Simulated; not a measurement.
# CH3F3Zr: what the fields show

```xyz
8

C    -1.0163   -0.0824    0.6444
F     2.2211   -0.5981    0.4971
F     0.5688   -0.5055   -2.1979
F     1.0663    2.1513   -0.5561
Zr    0.8405    0.2657   -0.4824
H    -0.9480    0.3372    1.6641
H    -1.2287   -1.1625    0.7378
H    -1.8805    0.3891    0.1430
```

Geometry: PBE0-D4/def2-SVP; core potentials replace the inner electrons of Zr.

Computed with isolated molecule in a Gaussian basis; Kohn-Sham density functional theory, functional PBE0.

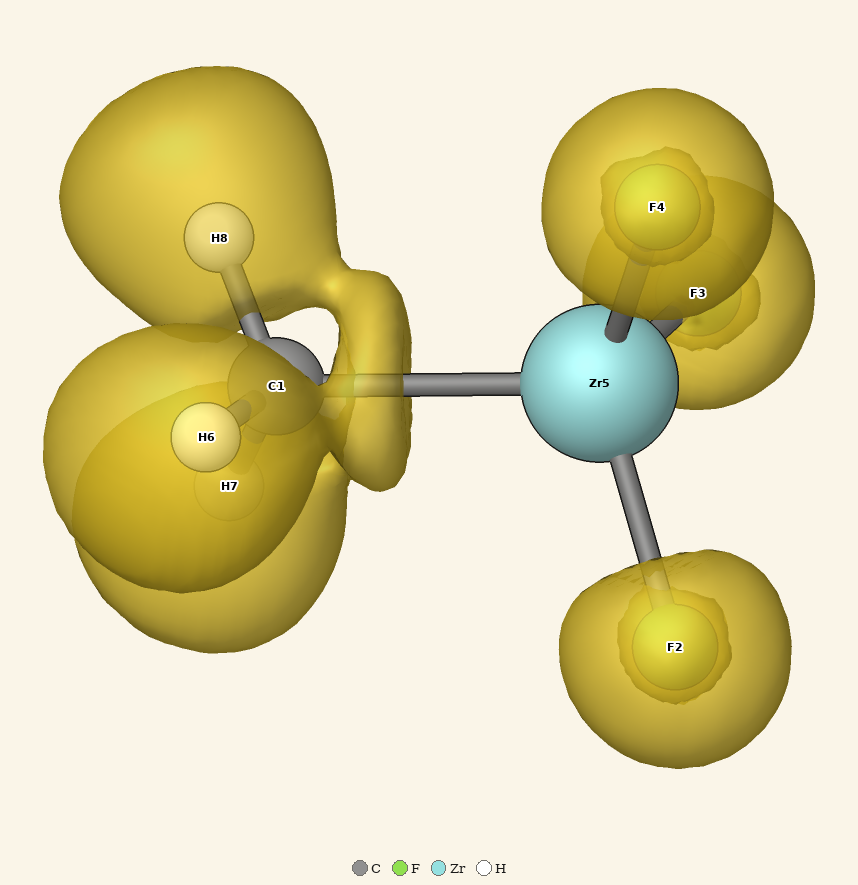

Figure 1. Isosurface of the electron localisation function at 0.75 (yellow), seen across its widest extent. Core shells and regions of very low density are left out.

Where are the electrons localised?

Answer. The ELF exceeds this value in three regions wrapped around F (the valence shell of each) and one joined region spread over several atoms (C, H), in which their bonds and any lone pairs are merged. Profiles from the grid: Zr–F (1.90 Å): the ELF peaks at about 0.85 in the valence shell of F, 0.5 Å from its nucleus, and drops to about 0.25 between the two atoms. C–Zr (2.20 Å): the ELF peaks at about 0.95 in the valence shell of C, 0.7 Å from its nucleus, and is about 0.50 at the midpoint.

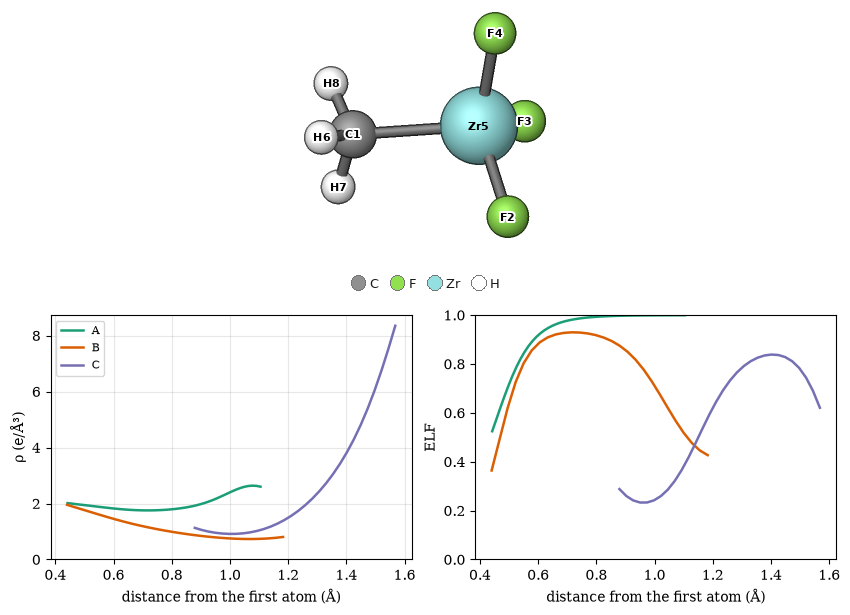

Figure 2. Electron density and ELF along straight lines between neighbouring atoms. The curves leave out the atomic cores. The structure is drawn too.

Which curve belongs to which contact (C–H, C–Zr and Zr–F)? The first atom named is at distance zero.

Answer. Curve A: C–H (1.10 Å): ρ is about 1.9 e/Å³ halfway; the ELF climbs to about 1 towards the hydrogen, as it does in any bond to H (an ordinary covalent bond to hydrogen). Curve B: C–Zr (2.20 Å): the density is about 0.74 e/Å³ at the midpoint; the ELF peaks at about 0.95 in the valence shell of C, 0.7 Å from its nucleus, and is about 0.50 at the midpoint. Curve C: Zr–F (1.90 Å): ρ at the midpoint is about 0.95 e/Å³; the ELF peaks at about 0.85 in the valence shell of F, 0.5 Å from its nucleus, and drops to about 0.25 between the two atoms.

Run time: the run behind this (8 atoms in its input) took 9 s of wall time on 2 threads of Arm Neoverse V1. Launch command: `dft run input.yaml --threads 2 --pin off --max-ram 5220MiB --events-out events.jsonl --progress --plain --runs-dir runs`. The host was shared, and the program was a development build.
